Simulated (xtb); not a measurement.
**Run report: CH₃Cl₂FSi, geometry relaxation (part 1 of 3)**

System: CH₃Cl₂FSi.
Method: GFN1-xTB, ALPB solvent acetone (xtb 6.7.1).

The geometry comes from this level: GFN2-xTB.

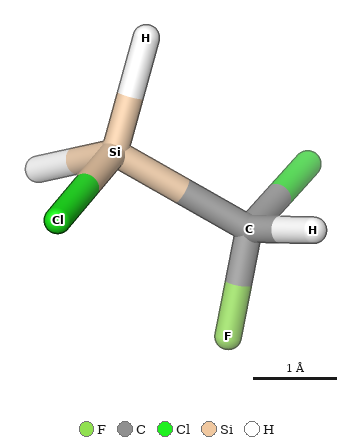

*The starting structure (stick view, seen at a tilt).*

Bond lengths as drawn: Cl–Si 2.00 Å, C–Cl 1.79 Å, C–F 1.36 Å, C–H 1.09 Å, C–Si 1.94 Å and H–Si 1.46 Å.

The input (geom.xyz):
```
8

F     -1.604430    -0.195350     1.015170
C     -0.301800     0.189750     0.882190
Cl     0.675860    -0.770830     2.028560
Si     0.339340    -0.145110    -0.913950
Cl    -0.686870     1.042240    -2.149220
H     -0.251670     1.228840     1.221730
H      1.754580     0.200190    -0.897150
H      0.074990    -1.549720    -1.187340
```

Launch command:
```bash
xtb geom.xyz --gfn 1 --alpb acetone --opt > run.log 2> xtb.err
```

The program's output:
```
* xtb version 6.7.1
   ID    Z sym.   atoms
    1    9 F      1
    2    6 C      2
    3   17 Cl     3, 5
    4   14 Si     4
    5    1 H      6-8

           -------------------------------------------------
          |                Calculation Setup                |
           -------------------------------------------------

          program call               : xtb geom.xyz --gfn 1 --alpb acetone --opt
          coordinate file            : geom.xyz
          omp threads                :                     1

           -------------------------------------------------
          |                 G F N 1 - x T B                 |
           -------------------------------------------------

      * Hamiltonian:
        H0-scaling (s, p, d)           1.850000    2.250000    2.000000
        zeta-weighting                 0.000000
      * Dispersion:
        s8                             2.400000
        a1                             0.630000
        a2                             5.000000
        s9                             0.000000
      * Repulsion:
        kExp                           1.500000
        rExp                           1.000000
      * Coulomb:
        alpha                          2.000000
        third order                    atomic
        anisotropic                    false
      * Halogen bond correction:
        rad-scale                      1.300000
        damping                        0.440000

      * Solvation model:               ALPB
        Solvent                        acetone
        Parameter file                 internal GFN1-xTB/ALPB
        Dielectric constant                2.0700E+01
        Reference state                gsolv [1 M gas/solution]
        Free energy shift                  1.3295E-02 Eh       8.3427E+00 kcal/mol
        Temperature                        2.9815E+02 K
        Density                            7.9000E-01 kg/L
        Solvent mass                       5.8080E+01 g/mol
        Interaction kernel             P16
        Born radius scaling (c1)           2.0185E+00
        Born radii integrator          GBOBC
        Born offset                        0.0000E+00 a0       0.0000E+00 AA
        H-bond correction              true
        Ion screening                  false
        Surface tension                    1.0000E-05 Eh       1.5569E+01 dyn/cm
        Grid points                               230 per atom

          ...................................................
          :                      SETUP                      :
          :.................................................:
          :  # basis functions                  44          :
          :  # atomic orbitals                  41          :
          :  # shells                           19          :
          :  # electrons                        32          :
          :  # halogen bonds                     0          :
          :  max. iterations                   250          :
          :  Hamiltonian                  GFN1-xTB          :
          :  restarted?                      false          :
          :  GBSA solvation                   true          :
          :  PC potential                    false          :
          :  electronic temp.          300.0000000     K    :
          :  accuracy                    1.0000000          :
          :  -> integral cutoff          0.2500000E+02      :
          :  -> integral neglect         0.1000000E-07      :
          :  -> SCF convergence          0.1000000E-05 Eh   :
          :  -> wf. convergence          0.2000000E-04 e    :
          :  Broyden damping             0.4000000          :
          :  net charge                          0          :
          :  unpaired electrons                  0          :
          ...................................................

 iter      E             dE          RMSdq      gap      omega  full diag
   1    -19.3564520 -0.193565E+02  0.606E+00    6.00       0.0  T
   2    -19.3788715 -0.224195E-01  0.366E+00    6.01       1.0  T
   3    -19.3794334 -0.561878E-03  0.701E-01    5.95       1.0  T
   4    -19.3800531 -0.619727E-03  0.156E-01    5.96       1.0  T
   5    -19.3800943 -0.411706E-04  0.382E-02    5.96       1.0  T
   6    -19.3800971 -0.281046E-05  0.300E-03    5.97      11.8  T
   7    -19.3800971 -0.123595E-07  0.685E-04    5.97      51.6  T
   8    -19.3800971 -0.217043E-08  0.142E-04    5.97     248.8  T
   9    -19.3800971 -0.639488E-11  0.540E-05    5.97     654.9  T

   *** convergence criteria satisfied after 9 iterations ***

         #    Occupation            Energy/Eh            Energy/eV
      -------------------------------------------------------------
         1        2.0000           -0.9386772             -25.5427
       ...           ...                  ...                  ...
        10        2.0000           -0.5084423             -13.8354
        11        2.0000           -0.5029832             -13.6869
        12        2.0000           -0.4967354             -13.5169
        13        2.0000           -0.4819252             -13.1139
        14        2.0000           -0.4751218             -12.9287
        15        2.0000           -0.4651758             -12.6581
        16        2.0000           -0.4297273             -11.6935 (HOMO)
        17                         -0.2104555              -5.7268 (LUMO)
        18                         -0.1935792              -5.2676
        19                         -0.1818315              -4.9479
        20                         -0.1608576              -4.3772
        21                         -0.1011822              -2.7533
       ...                                ...                  ...
        41                          1.4008951              38.1203
      -------------------------------------------------------------
                  HL-Gap            0.2192717 Eh            5.9667 eV
             Fermi-level           -0.3200914 Eh           -8.7101 eV

 SCC (total)                   0 d,  0 h,  0 min,  0.010 sec
 SCC setup                      ...        0 min,  0.000 sec (  2.157%)
 Dispersion                     ...        0 min,  0.000 sec (  0.222%)
 classical contributions        ...        0 min,  0.000 sec (  0.092%)
 integral evaluation            ...        0 min,  0.003 sec ( 26.473%)
 iterations                     ...        0 min,  0.003 sec ( 25.778%)
 molecular gradient             ...        0 min,  0.004 sec ( 44.192%)
 printout                       ...        0 min,  0.000 sec (  0.915%)

         :::::::::::::::::::::::::::::::::::::::::::::::::::::
         ::                     SUMMARY                     ::
         :::::::::::::::::::::::::::::::::::::::::::::::::::::
         :: total energy             -19.311037116596 Eh    ::
         :: total w/o Gsasa/hb       -19.305915512394 Eh    ::
         :: gradient norm              0.018019831719 Eh/a0 ::
         :: HOMO-LUMO gap              5.966687992543 eV    ::
         ::.................................................::
         :: SCC energy               -19.380097076092 Eh    ::
         :: -> electrostatic           0.023580458473 Eh    ::
         :: -> Gsolv                  -0.007557479340 Eh    ::
         ::    -> Gelec               -0.002435875138 Eh    ::
         ::    -> Gsasa               -0.018172744545 Eh    ::
         ::    -> Ghb                 -0.000243810335 Eh    ::
         ::    -> Gshift               0.013294950677 Eh    ::
         :: repulsion energy           0.072289738377 Eh    ::
         :: dispersion energy         -0.003229778881 Eh    ::
         :: halogen bond corr.         0.000000000000 Eh    ::
         :: add. restraining           0.000000000000 Eh    ::
         :: total charge               0.000000000000 e     ::
         :::::::::::::::::::::::::::::::::::::::::::::::::::::

      -----------------------------------------------------------
     |                   =====================                   |
     |                        A N C O P T                        |
     |                   =====================                   |
     |               Approximate Normal Coordinate               |
     |                Rational Function Optimizer                |
      -----------------------------------------------------------
      -----------------------------------------------------------
     |                   =====================                   |
     |                        A N C O P T                        |
     |                   =====================                   |
     |               Approximate Normal Coordinate               |
     |                Rational Function Optimizer                |
      -----------------------------------------------------------

          ...................................................
          :                      SETUP                      :
          :.................................................:
          :   optimization level            normal          :
          :   max. optcycles                   200          :
          :   ANC micro-cycles                  20          :
          :   degrees of freedom                18          :
          :.................................................:
          :   RF solver                   davidson          :
          :   write xtbopt.log                true          :
          :   linear?                        false          :
          :   energy convergence         0.5000000E-05 Eh   :
          :   grad. convergence          0.1000000E-02 Eh/α :
          :   maxmium RF displ.          1.0000000          :
          :   Hlow (freq-cutoff)         0.1000000E-01      :
          :   Hmax (freq-cutoff)         5.0000000          :
          :   S6 in model hess.         20.0000000          :
          ...................................................

generating ANC from exact Hessian ...
Using Lindh-Hessian (1995)
 Shifting diagonal of input Hessian by    6.9543897408152703E-003
 Lowest  eigenvalues of input Hessian
    0.000000    0.000000    0.000000    0.000000    0.000000    0.000000
    0.010000    0.012286    0.017106    0.018928    0.021636    0.026840
    0.037818    0.047499    0.084887    0.105866    0.148492    0.240488
 Highest eigenvalues
    0.423007    0.536718    0.634984    0.873366    1.040007    1.406776

........................................................................
.............................. CYCLE    1 ..............................
........................................................................

 iter      E             dE          RMSdq      gap      omega  full diag
   1    -19.3800971 -0.193801E+02  0.164E-05    5.97       0.0  T
   2    -19.3800971 -0.183675E-11  0.282E-06    5.97   12547.1  T
   3    -19.3800971  0.106581E-13  0.105E-06    5.97   33685.5  T
     SCC iter.                  ...        0 min,  0.001 sec
     gradient                   ...        0 min,  0.004 sec
 * total energy  :   -19.3110371 Eh     change       -0.1434231E-10 Eh
   gradient norm :     0.0180151 Eh/α   predicted     0.0000000E+00 (-100.00%)
   displ. norm   :     0.3203374 α      lambda       -0.2443285E-02
   maximum displ.:     0.2388654 α      in ANC's #2, #6, #4, ...

........................................................................
.............................. CYCLE    2 ..............................
........................................................................

 iter      E             dE          RMSdq      gap      omega  full diag
   1    -19.3802151 -0.193802E+02  0.790E-02    5.97       0.0  T
   2    -19.3802428 -0.277581E-04  0.442E-02    5.96       1.0  T
   3    -19.3802450 -0.220111E-05  0.202E-02    5.96       1.8  T
   4    -19.3802454 -0.351085E-06  0.454E-03    5.96       7.8  T
   5    -19.3802454 -0.104203E-07  0.886E-04    5.96      39.9  T
   6    -19.3802454 -0.143736E-08  0.198E-04    5.96     178.7  T
   7    -19.3802454 -0.202185E-10  0.938E-06    5.96    3770.9  T
     SCC iter.                  ...        0 min,  0.002 sec
     gradient                   ...        0 min,  0.005 sec
 * total energy  :   -19.3123192 Eh     change       -0.1282069E-02 Eh
   gradient norm :     0.0095443 Eh/α   predicted    -0.1347000E-02 (   5.06%)
   displ. norm   :     0.2455382 α      lambda       -0.1013410E-02
   maximum displ.:     0.1397904 α      in ANC's #4, #2, #6, ...

........................................................................
.............................. CYCLE    3 ..............................
........................................................................

 iter      E             dE          RMSdq      gap      omega  full diag
   1    -19.3807567 -0.193808E+02  0.745E-02    6.01       0.0  T
   2    -19.3807683 -0.116107E-04  0.371E-02    6.00       1.0  T
   3    -19.3807690 -0.712458E-06  0.144E-02    6.00       2.5  T
   4    -19.3807691 -0.902701E-07  0.334E-03    6.00      10.6  T
   5    -19.3807691 -0.992336E-08  0.923E-04    6.00      38.3  T
   6    -19.3807691 -0.153391E-08  0.172E-04    6.00     205.6  T
   7    -19.3807691 -0.111989E-09  0.229E-05    6.00    1544.0  T
     SCC iter.                  ...        0 min,  0.002 sec
     gradient                   ...        0 min,  0.005 sec
 * total energy  :   -19.3131491 Eh     change       -0.8299094E-03 Eh
   gradient norm :     0.0095545 Eh/α   predicted    -0.5372538E-03 ( -35.26%)
   displ. norm   :     0.5020935 α      lambda       -0.1628098E-02
   maximum displ.:     0.2942304 α      in ANC's #4, #2, #6, ...
```

Timing: the xtb run behind this (8 atoms in its input) took 0.15 s on one thread of AMD EPYC 7R43 (Zen 3). The host was shared with other jobs, which can slow a run.
